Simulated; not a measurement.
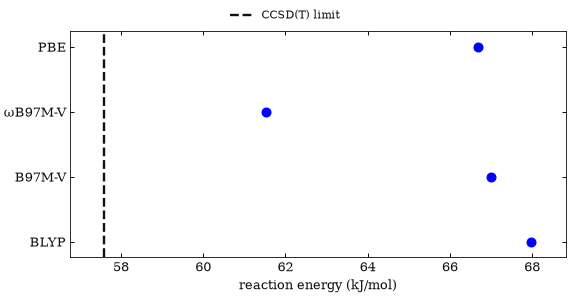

Electronic reaction energy of YN₂H₄F ([NH2][Y]([NH2])[F]) + H₂O (O) → YN₂H₅O ([NH2][Y]([NH2])[OH]) + HF (F) (SMILES in brackets) at several levels (functionals in def2-TZVPP unless a basis is named), isolated molecules at PBE0-D4 triple-zeta geometries, minima by their frequencies, no zero-point or thermal terms. The line is frozen-core CCSD(T) at the basis limit (MP2 extrapolated from triple and quadruple zeta, plus CCSD(T) less MP2 in a smaller set). No dispersion term is added to PBE and BLYP. Core potentials past Kr.

Q: Which level comes closest to the line (CCSD(T) limit), and which misses most?

A: Closest ωB97M-V (61.5 kJ/mol), against 57.6 kJ/mol; farthest BLYP (68.0 kJ/mol).

Q: What do zero-point energy and temperature add?

A: Zero-point change −4.2 kJ/mol; at 298.15 K and 1 bar the CCSD(T) limit plus thermal terms gives an enthalpy of reaction of 54.5 and a free energy of 55.0 kJ/mol (harmonic PBE0-D4 modes, ideal gas).

Caveats: outer-core shells are correlated without core-valence functions, which makes the correlated values less sure.
